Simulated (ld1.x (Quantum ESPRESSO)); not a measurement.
# Pseudopotential generation for Pr: TM, PBEsol

Aim: build the potential from the settings below, then test how well it stands in for the atom: other configurations, scattering, ghost states and the plane-wave cutoff that it needs.

The numbers are computed with ld1.x (Quantum ESPRESSO) 7.5 (PBEsol, non-relativistic, spin-unpolarised reference atom).

### Step 1. Settings

Typed settings, in words:

```
element                 : praseodymium (Pr, Z = 59)
type                    : norm-conserving Troullier–Martins (Kleinman–Bylander form)
frozen core             : [Xe]
valence charge          : 5
reference configuration : 4f3 5d0 6s2 6p0
partial waves           : 6s (bound): rc 3.35 bohr; 6p (bound, empty): rc 4.05 bohr; 5d (bound, empty): rc 3.05 bohr; 4f (bound): rc 1.10 bohr
local potential         : all-electron potential smoothed inside 2.00 bohr (lloc = -2)
core correction         : Bessel-smoothed model core inside 0.55 bohr
```

The nodes and maxima of the atom's own shells, from an earlier all-electron run, set the scale for the radii.

All-electron outer shells of the reference configuration (PBEsol, non-relativistic, ld1.x):

```json
{"shell": "5s", "level (eV)": "-35.21", "outermost node (bohr)": "0.77", "outermost maximum (bohr)": "1.43"}
{"shell": "5p", "level (eV)": "-21.11", "outermost node (bohr)": "0.81", "outermost maximum (bohr)": "1.56"}
{"shell": "4f", "level (eV)": "-4.05", "outermost node (bohr)": "–", "outermost maximum (bohr)": "0.68"}
{"shell": "6s", "level (eV)": "-3.29", "outermost node (bohr)": "1.91", "outermost maximum (bohr)": "4.10"}
{"shell": "5d", "level (eV)": "-2.57", "outermost node (bohr)": "0.90", "outermost maximum (bohr)": "2.19"}
{"shell": "6p", "level (eV)": "-1.35", "outermost node (bohr)": "2.22", "outermost maximum (bohr)": "5.13"}
```

### Step 2. The generation run

Contents of Pr.in:

```
 &input
   title='Pr', zed=59., rel=0, dft='PBESOL', iswitch=3,
   config='[Xe] 4f3 5d0 6s2 6p0',
   nld=4, rlderiv=4.40, eminld=-2.0, emaxld=5.0, deld=0.02
 /
 &inputp
   pseudotype=2, tm=.true., lloc=-2, rcloc=2.00,
   nlcc=.true., new_core_ps=.true., rcore=0.55,
   file_pseudopw='Pr.UPF', file_wfcaegen='ae.wfc', file_wfcncgen='nc.wfc', file_beta='beta', file_chi='chi'
 /
4
6S  1  0   2.00   0.00  3.35  3.35  0.0
6P  2  1   0.00   0.00  4.05  4.05  0.0
5D  3  2   0.00   0.00  3.05  3.05  0.0
4F  4  3   3.00   0.00  1.10  1.10  0.0
 &test
   configts(1)='4f3 5d0 6s2 6p0'
 /
```

The run is started by

```bash
$ ld1.x < Pr.in > Pr.out
```

What the program wrote to Pr.out (without the banner and most projector matrices):

```text
     Program LD1 v.7.5
     --------------------------- All-electron run ----------------------------

     Pr

     atomic number is 59.00
     dft =PBESOL   lsd =0 sic =0 latt =0  beta=0.20 tr2=1.0E-14
     Exchange-correlation= PBESOL
                           (   1   4  10   8   0   0   0)
     mesh =1255 r(mesh) =  99.23220 a.u. xmin = -7.00 dx = 0.01250
     1 Ry =  13.60569312 eV

     n l     nl                  e(Ry)          e(Ha)          e(eV)
     1 0     1S 1( 2.00)     -2916.2132     -1458.1066    -39677.1018
     2 0     2S 1( 2.00)      -455.0324      -227.5162     -6191.0308
     2 1     2P 1( 6.00)      -430.8750      -215.4375     -5862.3530
     3 0     3S 1( 2.00)       -97.9011       -48.9506     -1332.0125
     3 1     3P 1( 6.00)       -87.3969       -43.6985     -1189.0960
     4 0     4S 1( 2.00)       -19.1876        -9.5938      -261.0604
     4 1     4P 1( 6.00)       -15.2427        -7.6214      -207.3877
     3 2     3D 1(10.00)       -67.8177       -33.9089      -922.7073
     5 0     5S 1( 2.00)        -2.5877        -1.2939       -35.2080
     5 1     5P 1( 6.00)        -1.5516        -0.7758       -21.1112
     4 2     4D 1(10.00)        -8.3077        -4.1538      -113.0314
     4 3     4F 1( 3.00)        -0.2978        -0.1489        -4.0519
     5 2     5D 1( 0.00)        -0.1889        -0.0945        -2.5703
     6 0     6S 1( 2.00)        -0.2417        -0.1209        -3.2888
     6 1     6P 1( 0.00)        -0.0990        -0.0495        -1.3472

     final scf error:  3.7E-15 reached in  27 iterations

     Etot =  -17841.019530 Ry,   -8920.509765 Ha, -242739.436726 eV

     Ekin =   17834.627163 Ry,    8917.313582 Ha,  242652.464147 eV
     Encl =  -42281.110082 Ry,  -21140.555041 Ha, -575263.808678 eV
     Eh   =    7016.027666 Ry,    3508.013833 Ha,   95457.919368 eV
     Exc  =    -410.564277 Ry,    -205.282139 Ha,   -5586.011563 eV

     normalization and overlap integrals

     s(1S/1S) =  1.000000  <r> =   0.0257  <r2> =    0.0009  r(max) =   0.0172
     s(2S/2S) =  1.000000  <r> =   0.1101  <r2> =    0.0142  r(max) =   0.0939
     s(2P/2P) =  1.000000  <r> =   0.0935  <r2> =    0.0106  r(max) =   0.0732
     s(3S/3S) =  1.000000  <r> =   0.2875  <r2> =    0.0942  r(max) =   0.2651
     s(3P/3P) =  1.000000  <r> =   0.2773  <r2> =    0.0889  r(max) =   0.2491
     s(4S/4S) =  1.000000  <r> =   0.6545  <r2> =    0.4830  r(max) =   0.6050
     s(4P/4P) =  1.000000  <r> =   0.6740  <r2> =    0.5162  r(max) =   0.6203
     s(3D/3D) =  1.000000  <r> =   0.2482  <r2> =    0.0725  r(max) =   0.2014
     s(5S/5S) =  1.000000  <r> =   1.5893  <r2> =    2.8403  r(max) =   1.4333
     s(5P/5P) =  1.000000  <r> =   1.8005  <r2> =    3.6822  r(max) =   1.5643
     s(4D/4D) =  1.000000  <r> =   0.7259  <r2> =    0.6112  r(max) =   0.6360
     s(4F/4F) =  1.000000  <r> =   1.0883  <r2> =    1.6214  r(max) =   0.6770
     s(5D/5D) =  1.000000  <r> =   3.1388  <r2> =   12.0945  r(max) =   2.1923
     s(6S/6S) =  1.000000  <r> =   4.7052  <r2> =   25.0138  r(max) =   4.0958
     s(6P/6P) =  1.000000  <r> =   6.1068  <r2> =   42.5649  r(max) =   5.1293

     ------------------------ End of All-electron run ------------------------

     --------------------- Generating NC pseudopotential ---------------------

      Generating local potential from pseudized AE potential:
      Matching radius rcloc =   2.0000
      Enforcing V''(0)=0 (lloc=-2)

      Local pseudo, rcloc= 2.009 Estimated cut-off energy=     7.78 Ry

      Computing core charge for nlcc:

       r > 0.55 : true rho core
      Core charge pseudized with two Bessel functions
      Integrated core pseudo-charge :  28.87

      Wfc   6S  rcut= 3.312  Using Troullier-Martins method

      Wfc   6P  rcut= 4.045  Using Troullier-Martins method

      Wfc   5D  rcut= 3.072  Using Troullier-Martins method

      Wfc   4F  rcut= 1.102  Using Troullier-Martins method

     ------------------- End of pseudopotential generation -------------------

     [... the all-electron block is printed once more ...]


     Computing logarithmic derivative in   4.38738
     Computing logarithmic derivative in   4.38738
     Computing the partial wave expansion
     R is outside the sphere for l=    0 j= 0.00
     R is outside the sphere for l=    1 j= 0.00
     R is outside the sphere for l=    2 j= 0.00
     R is outside the sphere for l=    3 j= 0.00

     ---------------------- Testing the pseudopotential ----------------------

     Pr

     atomic number is 59.00   valence charge is  5.00
     dft =PBESOL   lsd =0 sic =0 latt =0  beta=0.20 tr2=1.0E-14
     mesh =1255 r(mesh) =  99.23220 xmin = -7.00 dx = 0.01250

     n l     nl             e AE (Ry)        e PS (Ry)    De AE-PS (Ry)
     4 3     4F   1( 3.00)       -0.29781       -0.29781       -0.00000
     3 2     5D   1( 0.00)       -0.18891       -0.18891       -0.00000
     1 0     6S   1( 2.00)       -0.24172       -0.24172       -0.00000
     2 1     6P   1( 0.00)       -0.09902       -0.09902       -0.00000

     eps = 8.9E-15  iter =  5

     Etot =  -17841.019530 Ry,   -8920.509765 Ha, -242739.436726 eV
     Etotps =   -78.974594 Ry,     -39.487297 Ha,   -1074.504090 eV

     Ekin =      71.366879 Ry,      35.683440 Ha,     970.995856 eV
     Encl =     -31.382831 Ry,     -15.691415 Ha,    -426.985167 eV
     Ehrt =      11.378545 Ry,       5.689273 Ha,     154.812997 eV
     Ecxc =     -75.005267 Ry,     -37.502633 Ha,   -1020.498642 eV
     (Ecc =     -66.465801 Ry,     -33.232901 Ha,    -904.313292 eV)
     Epseu=     -55.331921 Ry,     -27.665960 Ha,    -752.829134 eV

     ---------------------- End of pseudopotential test ----------------------
```

Wall time 2.2 s (1 thread, shared host). This counts the later configuration tests of the new file too.

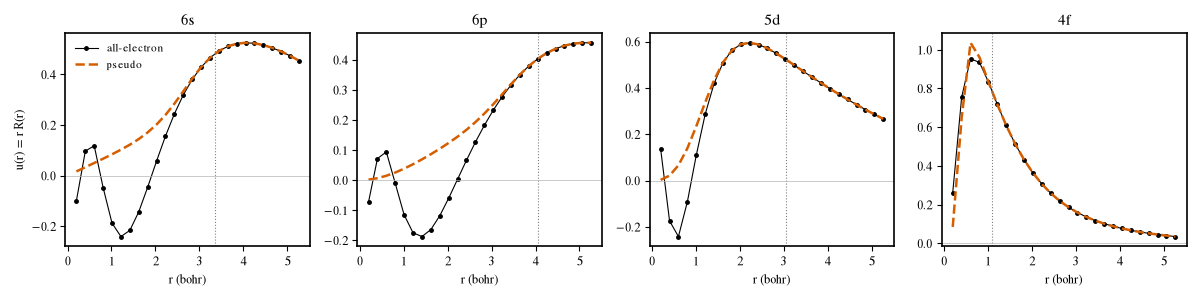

All-electron and pseudo partial waves (6s, 6p, 5d, 4f), with the matching radii dotted. The curves join 26 sampled radii, too few to resolve the innermost nodes.

(Part 1 of 2 ends here.)
